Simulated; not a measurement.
**AlBrClHO (SMILES [OH][Al]([Cl])[Br]): density, localisation and related maps**

Input

```
crystal:
  periodic: [false, false, false]
  atoms:
    - { symbol: O, position_ang: [-0.0748, 1.4075, 0.4289] }
    - { symbol: Al, position_ang: [-0.1404, -0.3551, 0.0868] }
    - { symbol: Cl, position_ang: [-1.46678, -1.0692, -1.4948] }
    - { symbol: Br, position_ang: [1.06741, -1.89474, 1.34428] }
    - { symbol: H, position_ang: [0.5937, 1.7981, -0.1878] }
basis:
  gaussian: { orbitals: def2-SVP }
hamiltonian:
  xc: pbe0
  dispersion: d4
relax:
  f_tol: 0.015
  max_steps: 40
output:
  orbitals: {}
```

Run with:

```sh
dft run input.yaml --threads 1 --pin off --max-ram 2048MiB --backend cpu --events-out ev --progress --plain --runs-dir out
```

The fields are those of the relaxed geometry.

These are results of an electronic-structure code, RKS PBE0-D4/def2-SVP, not measurements.

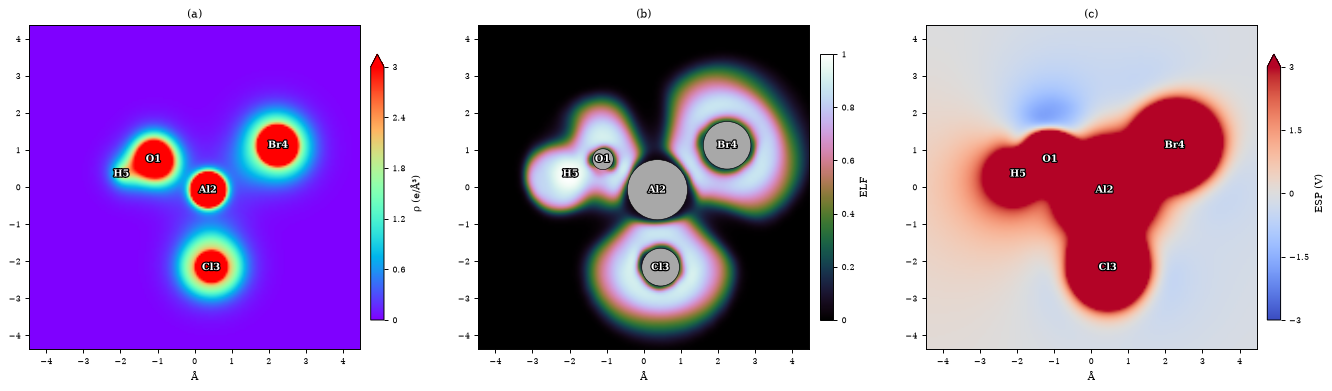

Figure 1. (a) electron density; (b) electron localisation function; (c) electrostatic potential on the molecular plane. Grey discs cover the atomic cores in the ELF map.

Q: Describe what can be read from this map.

A: Atoms in the plane: O, Al, Cl, Br and H. Al–O (1.69 Å): the density is about 0.86 e/Å³ at the midpoint; the ELF peaks at about 0.90 in the valence shell of O, 0.6 Å from its nucleus, and is about 0.40 at the midpoint. Al–Cl (2.09 Å): the density is about 0.72 e/Å³ at the midpoint; the ELF peaks at about 0.85 in the valence shell of Cl, 0.9 Å from its nucleus, and is about 0.80 at the midpoint. Al–Br (2.23 Å): ρ at the midpoint is about 0.68 e/Å³; the ELF peaks at about 0.85 in the valence shell of Br, 1.1 Å from its nucleus, and is about 0.85 at the midpoint. O–H (0.96 Å): the density is about 3.7 e/Å³ at the midpoint; the ELF climbs to about 1 towards the hydrogen, as it does in any bond to H: an ordinary covalent bond to hydrogen. The ELF also peaks beside Cl3, Br4 and O1, away from the bonds: lone-pair regions. In this plane, outside the dense part of the molecule, the potential is most negative (−1.7 V) near O1.

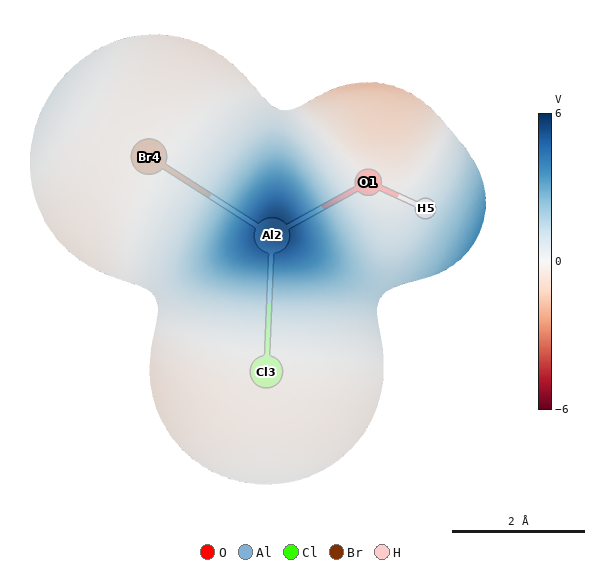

Figure 2. The electrostatic potential painted on the density surface at 0.004 e/bohr³, seen across its widest extent; red is negative and blue positive.

Q: Which sites attract a positive test charge, and which a negative one?

A: A positive charge is drawn to the negative regions and a negative charge to the positive ones. The most negative region (about −1.5 V) lies over O1, the most positive (about +5.5 V) over Al2. Br4 shows a σ-hole: about +0.5 V at the tip opposite its bond, against about −0.3 V on its flanks. O1 is a likely acceptor of a hydrogen bond.

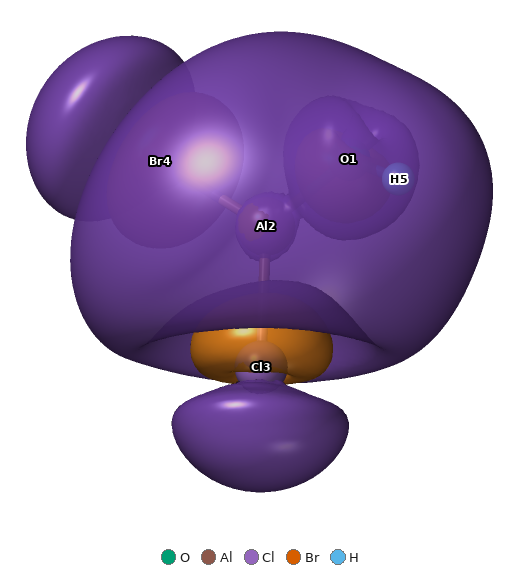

Figure 3. The LUMO at ±0.04 Å⁻³ᐟ² (orange and purple are the two phases), seen at a tilt.

Q: Describe this orbital and give its energy.

A: By Hirshfeld shares it lies mainly on Al2 (about 55 %), Br4 (about 20 %), Cl3 (about 15 %) and O1 (about 10 %); it is symmetric in the molecular plane (an in-plane orbital: σ, lone-pair or in-plane π type). Its energy is −0.87 eV.

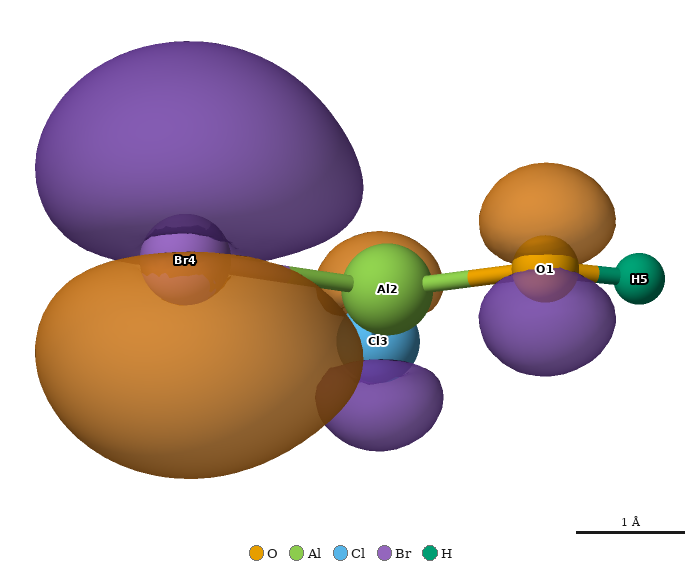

Figure 4. The HOMO−1 at ±0.08 Å⁻³ᐟ² (orange and purple are the two phases), seen from one side.

Q: What is the character of this orbital?

A: By Hirshfeld shares it lies mainly on Br4 (about 85 %); it changes sign across the molecular plane (π type). Its energy is −8.84 eV.

Timing: the PBE0-D4/def2-SVP relaxation behind this (5 atoms in its input) needed 20 s (wall time) on one thread of AMD EPYC 9R45 (Zen 5), with a peak memory of 0.2 GiB. The host was shared, and the program was a development build.
